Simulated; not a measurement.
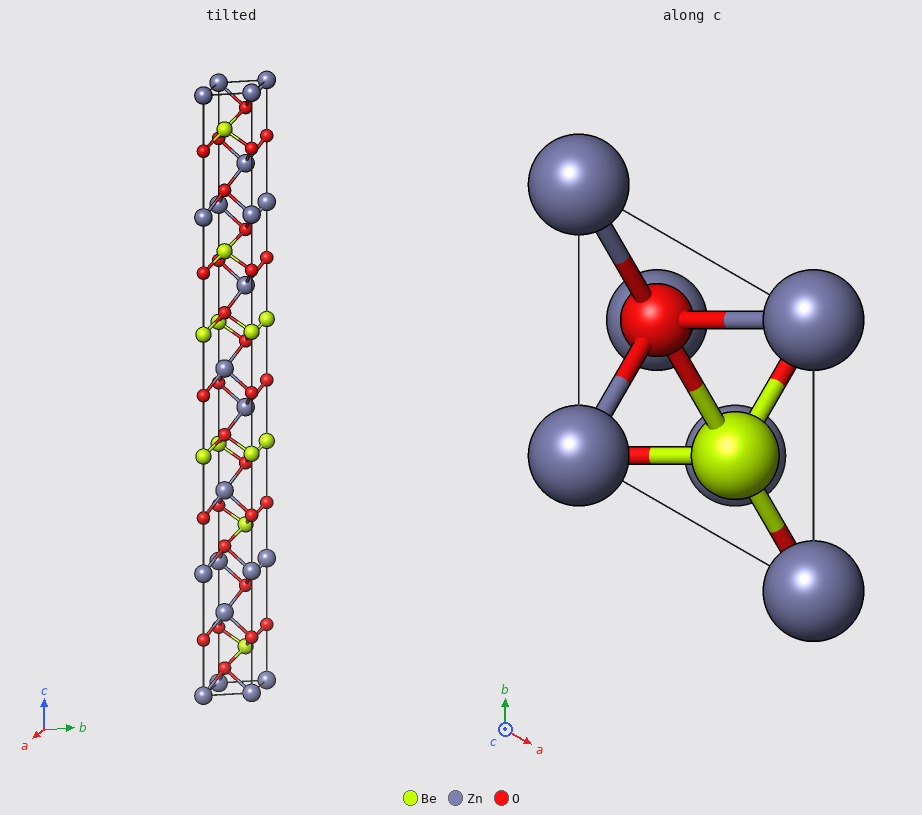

An orthographic ball-and-stick view of the structure, slightly off an axis and along the c axis. The conventional unit cell is drawn as a box. Cell: a = 2.85 Å, b = 2.85 Å, c = 36.17 Å, α = 90.00°, β = 90.00°, γ = 120.00°.

It derives from a structure type filled with these elements by a generator (whether the compound takes this form wasn't checked). Earlier steps of the study may have refined or changed the cell and positions. A calculation with the program used it as input.

Characterise what is shown.

The structure is one of Be₂Zn₃O₅. The structure has R-3m (No. 166) symmetry and a rhombohedral (trigonal R) lattice. One cell contains 6 Be, 9 Zn, 15 O, 30 atoms in all. Each Be atom has six O in a distorted octahedral arrangement at about 1.9 Å around it. The Zn atoms are each bonded to six O in a distorted octahedral arrangement at about 2.1 Å. O takes three kinds of site: 3b with six Zn in a distorted octahedral arrangement at about 2.1 Å; 6c with three Be and three Zn in a distorted octahedral arrangement (about 1.9 Å to Be, 2.1 Å to Zn); 6c with three Be and three Zn in a distorted octahedral arrangement (about 1.9 Å to Be, 2.1 Å to Zn). The bonds build a three-dimensional framework.

Method: DFT PBE, scalar-relativistic, plane waves, PAW; 420 eV cutoff, k-points about 0.21 Å⁻¹ apart, Gaussian smearing of 0.02 eV, no spin polarisation.

What is the band gap, if any?

A semiconductor at this level, with a gap of 2.21 eV, indirect.

How are the electrons shared out in a Bader analysis?

Be +1.75 e; Zn +1.25 e; O -1.50 to -1.26 e.

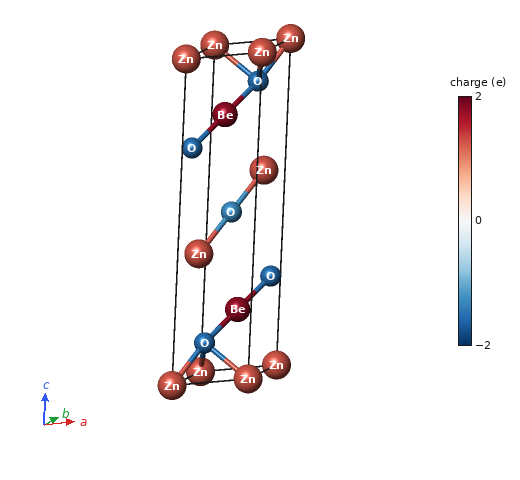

The atoms coloured by those charges. The run's cell of 10 atoms is drawn in a reduced setting, so axes and origin can differ from the first picture.

Do the forces and the stress vanish for this geometry?

Yes. The largest force is 0.01 eV/Å. The pressure is 0.0 GPa, close to zero.

Timing: the PBE single point behind this (10 atoms in its input) took 97 s on 4 threads of Intel Xeon Platinum 8259CL (Skylake/Cascade Lake), with a peak memory of 1.8 GiB. Launch command: `dft run input.yaml --threads 4 --pin off --max-ram 8192MiB --backend cpu --events-out ev --progress --plain --runs-dir out`. The host was shared with other jobs. The program was a development build.
